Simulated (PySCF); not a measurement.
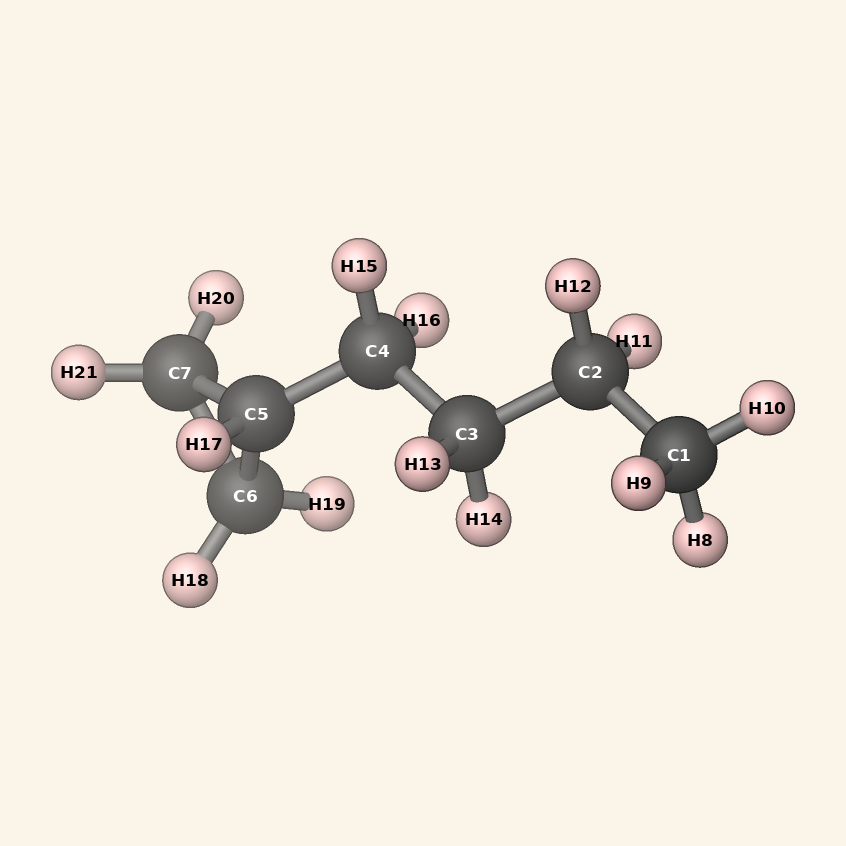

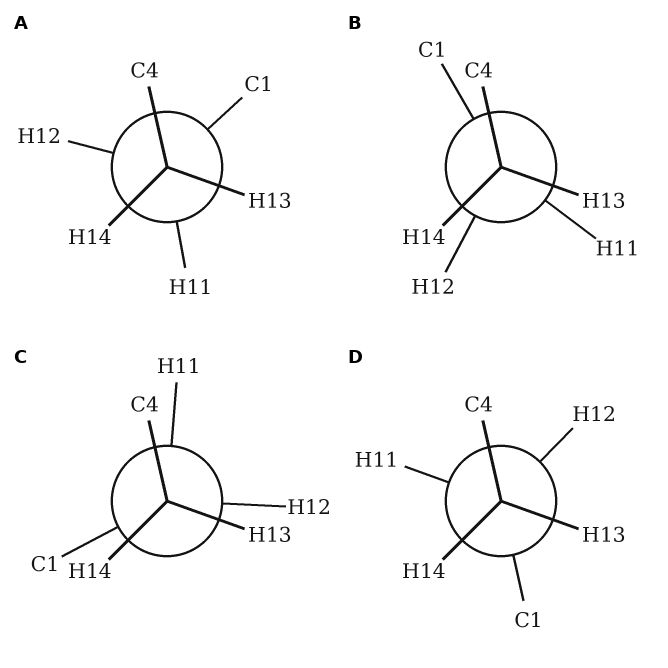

Depth is shown by fading: the farther an atom, the more it takes the colour of the background. Bonds that would overlap in a projection are set slightly apart. The geometry was computed by an optimisation with PBE0-D3(BJ)/def2-SVP. No frequency run is at hand to confirm it as a minimum.

Which Newman projection shows the view along C3–C2, with C3 in front?

Answer. D. The torsion angle C4–C3–C2–C1 is 180°, antiperiplanar (anti).

Cost: the PBE0-D3(BJ)/def2-SVP geometry optimisation behind this (21 atoms in its input) needed 42 s on one thread (processor not recorded).
